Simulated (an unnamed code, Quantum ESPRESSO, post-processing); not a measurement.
# Thickness dependence of 2H-MoSe2, part 8 of 8

Aim: screening, gap and ionisation potential of 2H-MoSe2 against the number of layers.

Quantum ESPRESSO 7.5; plane-wave DFT, PBEsol, GBRV ultrasoft pseudopotentials; geometry by the unnamed code with PAW datasets.

So far. Step 14 (Band structure, 2 layers: no field): Along this path the valence top lies at Γ and the conduction bottom between K and Γ. Step 20 (Electrostatic potential, 3 layers): The slope in the vacuum is 0.100 eV/Å for an applied 0.10 V/Å, as it should be.

### Step 21. Band structure, 3 layers: no field

Contents of n3.f0.bands.in:

```
&control
  prefix = 'n3.f0.bands'
  outdir = './out'
  pseudo_dir = './pseudo'
  calculation = 'bands'
  tefield = .true.
  dipfield = .true.
/
&system
  ibrav = 0
  nat = 9
  ntyp = 2
  ecutwfc = 40
  ecutrho = 200
  occupations = 'smearing'
  smearing = 'fd'
  degauss = 0.004
  edir = 3
  emaxpos = 0.97
  eopreg = 0.04
  eamp = 0.0
  nbnd = 43
/
&electrons
  conv_thr = 1e-07
  mixing_beta = 0.4
  electron_maxstep = 120
  mixing_mode = 'local-TF'
/
ATOMIC_SPECIES
  Se  78.9710  se_pbesol_v1.uspp.F.UPF
  Mo  95.9500  mo_pbesol_v1.uspp.F.UPF
CELL_PARAMETERS angstrom
  3.27877846639045 -0.00000000000000 -0.00000000000000
  -1.63938923319523 2.83950544527551 -0.00000000000000
  -0.00000000000000 -0.00000000000000 34.19319102070000
ATOMIC_POSITIONS crystal
  Se  0.333333333333 0.666666666667 0.264584212709
  Mo  0.000000000000 -0.000000000000 0.313575451266
  Se  0.333333333333 0.666666666667 0.362556581819
  Se  0.000000000000 -0.000000000000 0.451114068220
  Mo  0.333333333333 0.666666666667 0.500057752591
  Se  -0.000000000000 -0.000000000000 0.549001590633
  Se  0.333333333333 0.666666666667 0.637385036071
  Mo  -0.000000000000 -0.000000000000 0.686366795054
  Se  0.333333333333 0.666666666667 0.735358511637
K_POINTS crystal_b
4
  0.0000000000 0.0000000000 0.0000000000 12
  0.5000000000 0.0000000000 0.0000000000 12
  0.3333333333 0.3333333333 0.0000000000 12
  0.0000000000 0.0000000000 0.0000000000 1
```

The run is started by

```console
$ cp -r out/n3.f0.save out/n3.f0.bands.save
$ cp out/n3.f0.xml out/n3.f0.bands.xml
$ OMP_NUM_THREADS=1 mpirun -n 4 pw.x -nk 4 -in n3.f0.bands.in > n3.f0.bands.out
```

The log of the run:

```text
[banner, memory and clock lines left out]
Program PWSCF v.7.5 starts

          URL

     Presently no symmetry can be used with electric field

     Atomic positions and unit cell read from directory:
     ./out/n3.f0.bands.save/

     G-vector sticks info

     bravais-lattice index     =            0
     lattice parameter (alat)  =       6.1960  a.u.
     unit-cell volume          =    2148.2806 (a.u.)^3
     number of atoms/cell      =            9
     number of atomic types    =            2
     number of electrons       =        78.00
     number of Kohn-Sham states=           43
     kinetic-energy cutoff     =      40.0000  Ry
     charge density cutoff     =     200.0000  Ry
     Exchange-correlation= SLA  PW   PSX  PSC
                           (   1   4  10   8   0   0   0)

     celldm(1)=   6.195993  celldm(2)=   0.000000  celldm(3)=   0.000000
     celldm(4)=   0.000000  celldm(5)=   0.000000  celldm(6)=   0.000000

     crystal axes: (cart. coord. in units of alat)
               a(1) = (   1.000000  -0.000000  -0.000000 )
               a(2) = (  -0.500000   0.866025  -0.000000 )
               a(3) = (  -0.000000  -0.000000  10.428637 )

     reciprocal axes: (cart. coord. in units 2 pi/alat)
               b(1) = (  1.000000  0.577350  0.000000 )
               b(2) = (  0.000000  1.154701  0.000000 )
               b(3) = (  0.000000  0.000000  0.095890 )

     PseudoPot. # 1 for Se read from file:
     ./pseudo/se_pbesol_v1.uspp.F.UPF
     Pseudo is Ultrasoft + core correction, Zval =  6.0
     Generated by new atomic code, or converted to UPF format
     Using radial grid of  877 points,  6 beta functions with:
                l(1) =   0
                l(2) =   0
                l(3) =   1
                l(4) =   1
                l(5) =   2
                l(6) =   2
     Q(r) pseudized with  8 coefficients,  rinner =    1.300   1.300   1.300
                                                       1.300   1.300

     PseudoPot. # 2 for Mo read from file:
     ./pseudo/mo_pbesol_v1.uspp.F.UPF
     Pseudo is Ultrasoft + core correction, Zval = 14.0
     Generated by new atomic code, or converted to UPF format
     Using radial grid of  889 points,  6 beta functions with:
                l(1) =   0
                l(2) =   0
                l(3) =   1
                l(4) =   1
                l(5) =   2
                l(6) =   2
     Q(r) pseudized with  6 coefficients,  rinner =    1.000   1.000   1.000
                                                       1.000   1.000

     atomic species   valence    mass     pseudopotential
     Se                6.00    78.97100     Se( 1.00)
     Mo               14.00    95.95000     Mo( 1.00)

     No symmetry found

   Cartesian axes

     site n.     atom                  positions (alat units)
         1        Se     tau(   1) = (  -0.0000000   0.5773503   2.7592528  )
         2        Mo     tau(   2) = (   0.0000000  -0.0000000   3.2701646  )
         3        Se     tau(   3) = (  -0.0000000   0.5773503   3.7809710  )
         4        Se     tau(   4) = (   0.0000000  -0.0000000   4.7045049  )
         5        Mo     tau(   5) = (  -0.0000000   0.5773503   5.2149209  )
         6        Se     tau(   6) = (   0.0000000   0.0000000   5.7253384  )
         7        Se     tau(   7) = (  -0.0000000   0.5773503   6.6470573  )
         8        Mo     tau(   8) = (   0.0000000   0.0000000   7.1578703  )
         9        Se     tau(   9) = (  -0.0000000   0.5773503   7.6687871  )

     number of k points=    37  Fermi-Dirac smearing, width (Ry)=  0.0040
                       cart. coord. in units 2pi/alat
        k(    1) = (   0.0000000   0.0000000   0.0000000), wk =   0.0540541
        k(    2) = (   0.0416667   0.0240563   0.0000000), wk =   0.0540541
        k(    3) = (   0.0833333   0.0481125   0.0000000), wk =   0.0540541
        k(    4) = (   0.1250000   0.0721688   0.0000000), wk =   0.0540541
        k(    5) = (   0.1666667   0.0962250   0.0000000), wk =   0.0540541
        k(    6) = (   0.2083333   0.1202813   0.0000000), wk =   0.0540541
        k(    7) = (   0.2500000   0.1443376   0.0000000), wk =   0.0540541
        k(    8) = (   0.2916667   0.1683938   0.0000000), wk =   0.0540541
        k(    9) = (   0.3333333   0.1924501   0.0000000), wk =   0.0540541
        k(   10) = (   0.3750000   0.2165064   0.0000000), wk =   0.0540541
        k(   11) = (   0.4166667   0.2405626   0.0000000), wk =   0.0540541
        k(   12) = (   0.4583333   0.2646189   0.0000000), wk =   0.0540541
        k(   13) = (   0.5000000   0.2886751   0.0000000), wk =   0.0540541
        k(   14) = (   0.4861111   0.3127314   0.0000000), wk =   0.0540541
        k(   15) = (   0.4722222   0.3367877   0.0000000), wk =   0.0540541
        k(   16) = (   0.4583333   0.3608439   0.0000000), wk =   0.0540541
        k(   17) = (   0.4444444   0.3849002   0.0000000), wk =   0.0540541
        k(   18) = (   0.4305556   0.4089564   0.0000000), wk =   0.0540541
        k(   19) = (   0.4166667   0.4330127   0.0000000), wk =   0.0540541
        k(   20) = (   0.4027778   0.4570690   0.0000000), wk =   0.0540541
        k(   21) = (   0.3888889   0.4811252   0.0000000), wk =   0.0540541
        k(   22) = (   0.3750000   0.5051815   0.0000000), wk =   0.0540541
        k(   23) = (   0.3611111   0.5292377   0.0000000), wk =   0.0540541
        k(   24) = (   0.3472222   0.5532940   0.0000000), wk =   0.0540541
        k(   25) = (   0.3333333   0.5773503   0.0000000), wk =   0.0540541
        k(   26) = (   0.3055556   0.5292377   0.0000000), wk =   0.0540541
        k(   27) = (   0.2777778   0.4811252   0.0000000), wk =   0.0540541
        k(   28) = (   0.2500000   0.4330127   0.0000000), wk =   0.0540541
        k(   29) = (   0.2222222   0.3849002   0.0000000), wk =   0.0540541
        k(   30) = (   0.1944444   0.3367877   0.0000000), wk =   0.0540541
        k(   31) = (   0.1666667   0.2886751   0.0000000), wk =   0.0540541
        k(   32) = (   0.1388889   0.2405626   0.0000000), wk =   0.0540541
        k(   33) = (   0.1111111   0.1924501   0.0000000), wk =   0.0540541
        k(   34) = (   0.0833333   0.1443376   0.0000000), wk =   0.0540541
        k(   35) = (   0.0555556   0.0962250   0.0000000), wk =   0.0540541
        k(   36) = (   0.0277778   0.0481125   0.0000000), wk =   0.0540541
        k(   37) = (   0.0000000   0.0000000   0.0000000), wk =   0.0540541

     Dense  grid:   102255 G-vectors     FFT dimensions: (  27,  27, 300)

     Smooth grid:    73533 G-vectors     FFT dimensions: (  25,  25, 270)

     The potential is recalculated from file :
     ./out/n3.f0.bands.save/charge-density

[...]
5.3220   5.3607   5.9097

          k = 0.3889 0.4811 0.0000 (  9154 PWs)   bands (ev):

   -57.2350 -57.2328 -57.2327 -31.4874 -31.4826 -31.4825 -31.3904 -31.3886
   -31.3885 -31.3842 -31.3796 -31.3795  -8.8703  -8.8327  -8.7922  -8.7479
    -8.7123  -8.7023  -1.8341  -1.7405  -1.6271  -1.6182  -1.5738  -1.5410
    -0.5144  -0.3790  -0.1386   0.1793   0.2288   0.3428   0.5281   0.6695
     0.7072   1.3025   1.4183   1.6535   3.1974   3.2982   3.3816   5.1996
     5.2493   5.2786   5.7672

          k = 0.3750 0.5052 0.0000 (  9152 PWs)   bands (ev):

   -57.2347 -57.2324 -57.2323 -31.4784 -31.4737 -31.4736 -31.3979 -31.3934
   -31.3933 -31.3896 -31.3877 -31.3877  -8.8318  -8.7982  -8.7668  -8.7256
    -8.6930  -8.6867  -1.7267  -1.6989  -1.5797  -1.5619  -1.5217  -1.4984
    -0.4842  -0.3930  -0.2401   0.0418   0.0465   0.2614   0.3400   0.5773
     0.6104   1.3016   1.3711   1.5978   3.2509   3.3484   3.4335   5.1358
     5.1741   5.1944   5.6542

          k = 0.3611 0.5292 0.0000 (  9154 PWs)   bands (ev):

   -57.2344 -57.2321 -57.2320 -31.4695 -31.4647 -31.4646 -31.4108 -31.4062
   -31.4061 -31.3889 -31.3871 -31.3870  -8.7976  -8.7680  -8.7480  -8.7087
    -8.6775  -8.6745  -1.7554  -1.6672  -1.5780  -1.4746  -1.3826  -1.3762
    -0.4719  -0.4424  -0.4387  -0.1224  -0.0567   0.1697   0.2550   0.5303
     0.6026   1.3149   1.3248   1.5323   3.3028   3.3973   3.4836   5.0784
     5.1064   5.1181   5.5761

          k = 0.3472 0.5533 0.0000 (  9154 PWs)   bands (ev):

   -57.2342 -57.2319 -57.2318 -31.4617 -31.4569 -31.4568 -31.4212 -31.4166
   -31.4165 -31.3885 -31.3866 -31.3866  -8.7715  -8.7455  -8.7382  -8.6995
    -8.6671  -8.6662  -1.7791  -1.6807  -1.5937  -1.3345  -1.2757  -1.2547
    -0.6565  -0.5396  -0.4725  -0.2007  -0.1274   0.0943   0.2680   0.4987
     0.6110   1.2889   1.3457   1.4635   3.3424   3.4350   3.5223   5.0390
     5.0577   5.0612   5.5319

          k = 0.3333 0.5774 0.0000 (  9168 PWs)   bands (ev):

   -57.2341 -57.2319 -57.2318 -31.4582 -31.4534 -31.4533 -31.4256 -31.4211
   -31.4210 -31.3883 -31.3865 -31.3864  -8.7601  -8.7366  -8.7360  -8.6971
    -8.6634  -8.6631  -1.7882  -1.6877  -1.6004  -1.2737  -1.2244  -1.1972
    -0.7532  -0.6014  -0.4884  -0.2138  -0.1505   0.0779   0.2765   0.4855
     0.6160   1.2745   1.3845   1.4101   3.3577   3.4498   3.5376   5.0279
     5.0364   5.0396   5.5183

          k = 0.3056 0.5292 0.0000 (  9148 PWs)   bands (ev):

   -57.2344 -57.2322 -57.2321 -31.4672 -31.4624 -31.4623 -31.4124 -31.4078
   -31.4077 -31.3891 -31.3872 -31.3872  -8.8082  -8.7770  -8.7513  -8.7118
    -8.6802  -8.6755  -1.7452  -1.6533  -1.5633  -1.4409  -1.3524  -1.3516
    -0.4727  -0.3986  -0.3942  -0.1978  -0.1244   0.1340   0.2448   0.5304
     0.5932   1.3223   1.3406   1.5476   3.2922   3.3840   3.4687   5.0669
     5.1108   5.1380   5.5609

          k = 0.2778 0.4811 0.0000 (  9156 PWs)   bands (ev):

   -57.2355 -57.2332 -57.2331 -31.4758 -31.4710 -31.4709 -31.3915 -31.3899
   -31.3896 -31.3896 -31.3853 -31.3852  -8.9352  -8.8897  -8.8320  -8.7800
    -8.7331  -8.7128  -1.6640  -1.6257  -1.4998  -1.4947  -1.4745  -1.4262
    -0.2884  -0.2806  -0.1144  -0.0113  -0.0099   0.2571   0.2969   0.5801
     0.5825   1.3906   1.5177   1.7397   3.1352   3.2213   3.2954   5.1265
     5.2537   5.3603   5.6504

          k = 0.2500 0.4330 0.0000 (  9164 PWs)   bands (ev):

   -57.2373 -57.2351 -57.2350 -31.4751 -31.4703 -31.4702 -31.3957 -31.3938
   -31.3938 -31.3663 -31.3618 -31.3617  -9.1334  -9.0689  -8.9878  -8.8994
    -8.8251  -8.7848  -1.7092  -1.5913  -1.5165  -1.3210  -1.2391  -1.1867
    -0.3352  -0.2993  -0.0937   0.0628   0.3537   0.5045   0.5089   0.6510
     0.7617   1.6052   1.7525   1.9454   2.9726   3.0451   3.1021   5.0479
     5.2957   5.5769   5.7321

          k = 0.2222 0.3849 0.0000 (  9182 PWs)   bands (ev):

   -57.2399 -57.2377 -57.2376 -31.4635 -31.4587 -31.4586 -31.4017 -31.3998
   -31.3998 -31.3435 -31.3390 -31.3389  -9.3885  -9.3048  -9.2063  -9.0547
    -8.9519  -8.8897  -1.6543  -1.5023  -1.4040  -0.9920  -0.9006  -0.8413
    -0.3743  -0.3664  -0.1162   0.0461   0.3870   0.5656   0.9717   1.0170
     1.0809   1.8942   2.0023   2.1384   2.8545   2.9092   2.9480   4.8531
     5.1584   5.5766   5.7725

          k = 0.1944 0.3368 0.0000 (  9180 PWs)   bands (ev):

   -57.2432 -57.2410 -57.2409 -31.4415 -31.4368 -31.4367 -31.4092 -31.4073
   -31.4073 -31.3224 -31.3179 -31.3178  -9.6778  -9.5780  -9.4666  -9.2304
    -9.1016  -9.0178  -1.5764  -1.3564  -1.1850  -0.6717  -0.5733  -0.4330
    -0.3591  -0.2784  -0.1560   0.0793   0.4272   0.6296   1.3919   1.4109
     1.4272   2.1970   2.2334   2.2972   2.7713   2.8107   2.8359   4.7125
     5.0194   5.4017   5.6859

          k = 0.1667 0.2887 0.0000 (  9194 PWs)   bands (ev):

   -57.2469 -57.2447 -57.2446 -31.4178 -31.4159 -31.4158 -31.4111 -31.4064
   -31.4063 -31.3035 -31.2991 -31.2990  -9.9770  -9.8648  -9.7443  -9.4117
    -9.2605  -9.1566  -1.6081  -1.2925  -0.9540  -0.4544  -0.4087  -0.2844
    -0.1624   0.0963   0.1227   0.3307   0.5596   0.7745   1.7051   1.7332
     1.7404   2.3969   2.4176   2.4842   2.7044   2.7369   2.7518   4.7310
     5.0189   5.3670   5.6274

          k = 0.1389 0.2406 0.0000 (  9188 PWs)   bands (ev):

   -57.2509 -57.2486 -57.2485 -31.4268 -31.4248 -31.4248 -31.3753 -31.3707
   -31.3706 -31.2873 -31.2829 -31.2828 -10.2638 -10.1426 -10.0162  -9.5856
    -9.4157  -9.2943  -1.7836  -1.4042  -0.9355  -0.1566  -0.1479  -0.0803
     0.0087   0.4261   0.5928   0.8037   0.8963   1.0385   1.8480   1.8728
     1.8732   2.4475   2.5238   2.6799   2.7175   2.7876   2.8048   4.9101
     5.1586   5.4592   5.5891

          k = 0.1111 0.1925 0.0000 (  9151 PWs)   bands (ev):

   -57.2547 -57.2524 -57.2523 -31.4355 -31.4335 -31.4335 -31.3380 -31.3335
   -31.3333 -31.2739 -31.2696 -31.2695 -10.5205 -10.3931 -10.2630  -9.7413
    -9.5565  -9.4205  -2.0196  -1.6080  -1.1134   0.1285   0.2350   0.2857
     0.2915   0.6813   0.9891   1.3136   1.3659   1.4307   1.7718   1.7979
     1.8008   2.4491   2.5433   2.7707   2.8142   3.0357   3.0644   5.2121
     5.3899   5.5873   5.6284

          k = 0.0833 0.1443 0.0000 (  9151 PWs)   bands (ev):

   -57.2580 -57.2558 -57.2557 -31.4432 -31.4412 -31.4412 -31.3032 -31.2988
   -31.2987 -31.2635 -31.2592 -31.2591 -10.7333 -10.6019 -10.4697  -9.8705
    -9.6742  -9.5269  -2.2479  -1.8196  -1.3229   0.3209   0.6452   0.6788
     0.6876   0.9367   1.3467   1.6108   1.6337   1.6430   1.7674   1.8084
     1.8376   2.4269   2.5140   2.8017   2.8859   3.3235   3.3504   5.6170
     5.7015   5.7780   5.7829

          k = 0.0556 0.0962 0.0000 (  9189 PWs)   bands (ev):

   -57.2607 -57.2584 -57.2583 -31.4493 -31.4473 -31.4472 -31.2750 -31.2706
   -31.2705 -31.2561 -31.2518 -31.2517 -10.8922 -10.7583 -10.6250  -9.9669
    -9.7626  -9.6071  -2.4312  -1.9941  -1.4994   0.4880   1.0054   1.0321
     1.0374   1.1870   1.4715   1.4938   1.4977   1.7056   2.0902   2.1260
     2.1459   2.4014   2.4573   2.7484   2.9007   3.4987   3.6094   6.0310
     6.0379   6.0523   6.0839

          k = 0.0278 0.0481 0.0000 (  9217 PWs)   bands (ev):

   -57.2624 -57.2601 -57.2600 -31.4532 -31.4511 -31.4510 -31.2566 -31.2523
   -31.2522 -31.2517 -31.2474 -31.2473 -10.9902 -10.8549 -10.7212 -10.0264
    -9.8173  -9.6569  -2.5485  -2.1072  -1.6145   0.6067   1.2545   1.2773
     1.2804   1.3767   1.3884   1.3985   1.4014   2.0555   2.2772   2.3101
     2.3254   2.3847   2.3972   2.6050   2.8846   3.5694   3.7624   6.2571
     6.2792   6.2971   6.3921

          k = 0.0000 0.0000 0.0000 (  9227 PWs)   bands (ev):

   -57.2629 -57.2607 -57.2606 -31.4545 -31.4524 -31.4524 -31.2503 -31.2503
   -31.2459 -31.2459 -31.2458 -31.2458 -11.0234 -10.8877 -10.7537 -10.0465
    -9.8358  -9.6737  -2.5887  -2.1462  -1.6543   0.6499   1.3441   1.3441
     1.3655   1.3655   1.3680   1.3680   1.4698   2.3366   2.3366   2.3686
     2.3686   2.3829   2.3829   2.3949   2.8736   3.5818   3.8102   6.3451
     6.3451   6.3781   6.3781

     XML data file, pseudopotentials, collected wavefunctions

[key lines of the parts left out:]
Dipole field          0.0000 Ry au,
```

This step gave:

```
dipole along the normal              : 0 e·Å
valence top, on the run's zero       : 3.810 eV
conduction bottom, on the run's zero : 4.712 eV
gap by band count                    : 0.9023 eV
```

Band numbers count within the set of bands kept for display. Electronic bands along the path, in eV, zero at the highest filled level of the SCF mesh; v1 is the highest filled band, c1 the lowest empty one:

```
point     v4     v3     v2     v1    c1    c2    c3    c4
    Γ  -1.42  -0.94  -0.23   0.00  2.53  2.53  2.57  2.57
    M  -1.08  -1.07  -0.95  -0.85  1.62  1.65  1.66  1.90
    K  -2.40  -0.45  -0.36  -0.27  1.22  1.23  1.23  1.71
    Γ  -1.42  -0.94  -0.23   0.00  2.53  2.53  2.57  2.57
```

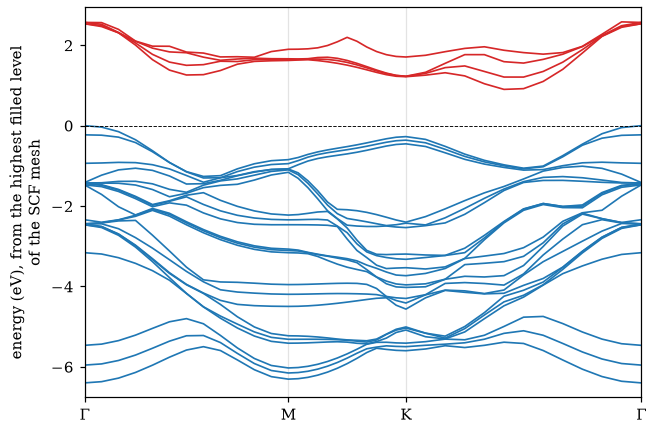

Electronic bands along the path; lines of filled and empty bands in two colours.

Along this path the valence top lies at Γ and the conduction bottom between K and Γ.

### Step 22. Polarisability from the dipole between 0 and 0.1 V/A, 3 layers

Read from the output:

- polarisability a cell: 12.56 Å³
- sheet polarisability 4πα/A: 16.95 Å

Table of change of the potential energy, second field less first by z:

```
z (Å)  change of the potential energy, second field less first (eV)
    0                                                        -0.430
    2                                                        -0.662
    4                                                        -0.462
    6                                                        -0.262
    8                                                       -0.0973
   10                                                       -0.0738
   12                                                       -0.0673
   14                                                       -0.0320
   16                                                      -0.00290
   18                                                       0.00262
   20                                                        0.0252
   22                                                        0.0662
   24                                                        0.0733
   26                                                        0.0905
   28                                                         0.245
   30                                                         0.444
   32                                                         0.644
   34                                                        -0.206
```

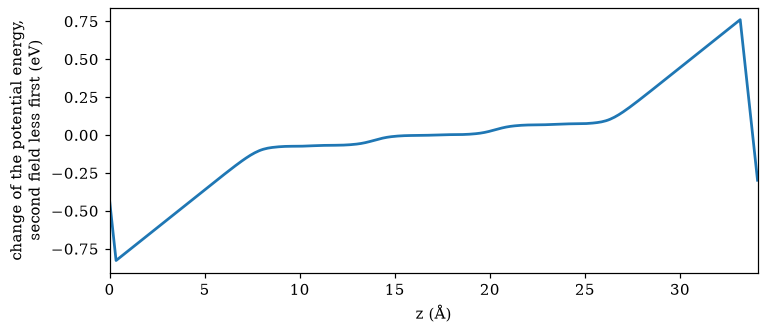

Change of the potential energy, second field less first against z.

### Step 23. The series side by side

All levels:

```
   level  sheet polarisability (Å)  gap without a field (eV)  vacuum over the valence top of the mesh (eV)
 1 layer                     5.554                     1.451                                          5.39
2 layers                     11.27                     1.068                                         5.086
3 layers                     16.95                    0.9023                                         5.012
```

### Step 24. A check by hand

From 2 to 3 layers, over the growth of the distance between the outermost mean planes: (16.948 − 11.268) Å / 6.384 Å = 0.890 = 1 − 1/ε, so ε = 9.1.

### Step 25. Outcome

* 4πα/A of 1 layer: 5.55 Å
* gap along the path, 1 layer: 1.45 eV
* Kohn-Sham ionisation potential, 1 layer: 5.39 eV
* 4πα/A of 2 layers: 11.27 Å
* gap along the path, 2 layers: 1.07 eV
* Kohn-Sham ionisation potential, 2 layers: 5.09 eV
* 4πα/A of 3 layers: 16.95 Å
* gap along the path, 3 layers: 0.90 eV
* Kohn-Sham ionisation potential, 3 layers: 5.01 eV

In words: The sheet polarisability 4πα/A grows as 5.55, 11.27 and 16.95 Å for 1, 2 and 3 layers (PBEsol, GBRV ultrasoft). The last layer adds 6.38 Å between the outermost mean planes and 5.68 Å of 4πα/A; 1 − 1/ε = 0.890 gives ε = 9.1 along the normal for the stacked crystal at this spacing. The gap runs 1.45, 1.07 and 0.90 eV, falling with each layer as bands that reach between the layers split. The single layer was relaxed under plain PBE (a = 3.320 Å), the stacks with a dispersion correction (a = 3.279 Å for two layers), so the first step mixes stacking with a strain of -1.2 %. The nearest atoms of neighbouring layers lie 3.57 Å apart. With 1 − 1/ε so near one, ε is touchy: 0.1 Å more spacing would give ε = 8.1. On the path the edges lie as follows: K to K for 1, Γ to between K and Γ for 2 and Γ to between K and Γ for 3 (valence top to conduction bottom, by number of layers). One stacking was chosen. The ions are clamped in the field. Semilocal gaps are too small and shrink less with thickness than quasiparticle gaps, which also feel the screening by neighbours. Spin-orbit coupling is left out; depending on the atoms that carry the levels of interest, it can split and shift them by tens to hundreds of meV.

[Logs are printed without paths, hosts, clocks, repeated set-up lines and the standing remarks that a program may print on its own settings, such as how far it seeks lower states.]

[Hosts, paths, dates, database ids (printed as entryN), source tags and the programs' standing remarks are cut or masked in the printed files.]

[Maps of the electrostatic potential energy from the unnamed code leave out the sawtooth potential of an applied field or a dipole correction, so their vacuum need not be flat; planar profiles and work functions include it.]
